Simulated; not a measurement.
# Geometry relaxation, with input and output: SiHBrO

System: SiHBrO, SMILES O[Si]Br.
Method: RKS BHLYP/def2-SVP.

It belongs to a series of runs on one base structure; here: start relaxed.

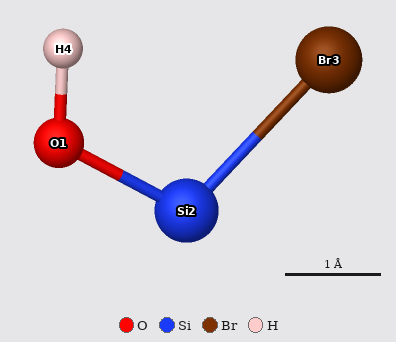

*The input geometry (ball-and-stick view, seen at a tilt; atoms are numbered from 1 in the order of the input).*

**Input file**
```yaml
crystal:
  periodic: [false, false, false]
  atoms:
    - { symbol: O, position_ang: [-0.904, 0.4323, -0.446] }
    - { symbol: Si, position_ang: [-0.5383, -0.7846, 0.5403] }
    - { symbol: Br, position_ang: [1.6386, -0.7297, 0.6878] }
    - { symbol: H, position_ang: [-0.1408, 1.0217, -0.8024] }
basis:
  gaussian: { orbitals: def2-SVP }
hamiltonian:
  xc: bhlyp
relax:
  f_tol: 0.02
  max_steps: 40
```

Run on 1 thread of Arm Neoverse V2, 24 GiB of memory available, shared host.

Launch command:
```bash
dft run input.yaml --threads 1 --pin off --max-ram 2048MiB --backend cpu --events-out ev --progress --plain --runs-dir out
```

**The program's output**
```
Error: YAML parse error: error: line 11 column 7: hamiltonian.xc: unknown variant `bhlyp`, expected one of `lda`, `lda-pw`, `pw92`, `pbe`, `pbesol`, `rpbe`, `revpbe`, `blyp`, `pbe0`, `revpbe0`, `b3lyp`, `b3lyp5`, `hse06`, `wpbeh`, `hiss`, `lc_wpbe`, `cam_b3lyp`, `hf`, `r2scan`, `r2scanh`, `r2scan0`, `r2scan50`
  --> <input>:11:7
   |
 9 |   gaussian: { orbitals: def2-SVP }
10 | hamiltonian:
11 |   xc: bhlyp
   |       ^ hamiltonian.xc: unknown variant `bhlyp`, expected one of `lda`, `lda-pw`, `pw92`, `pbe`, `pbesol`, `rpbe`, `revpbe`, `blyp`, `pbe0`, `revpbe0`, `b3lyp`, `b3lyp5`, `hse06`, `wpbeh`, `hiss`, `lc_wpbe`, `cam_b3lyp`, `hf`, `r2scan`, `r2scanh`, `r2scan0`, `r2scan50`
12 | relax:
13 |   f_tol: 0.02
   |
```

**Outcome**

- outcome: refused by the program

**What went wrong**

The program refused the input: “YAML parse error: error: line 11 column 7: hamiltonian.xc: unknown variant `bhlyp`, expected one of `lda`, `lda-pw`, `pw92`, `pbe`, `pbesol`, `rpbe`, `revpbe`, `blyp`, `pbe0`, `revpbe0`, `b3lyp`, `b3lyp5`, `hse06`, `wpbeh`, `hiss`, `lc_wpbe`, `cam_b3lyp`, `hf`, `r2scan`, `r2scanh`, `r2scan0`, `r2scan50` --> …”

The BHLYP/def2-SVP relaxation behind this (4 atoms in its input) lasted 0.01 s of wall time on one thread of Arm Neoverse V2. The machine was shared, and the program was a development build.
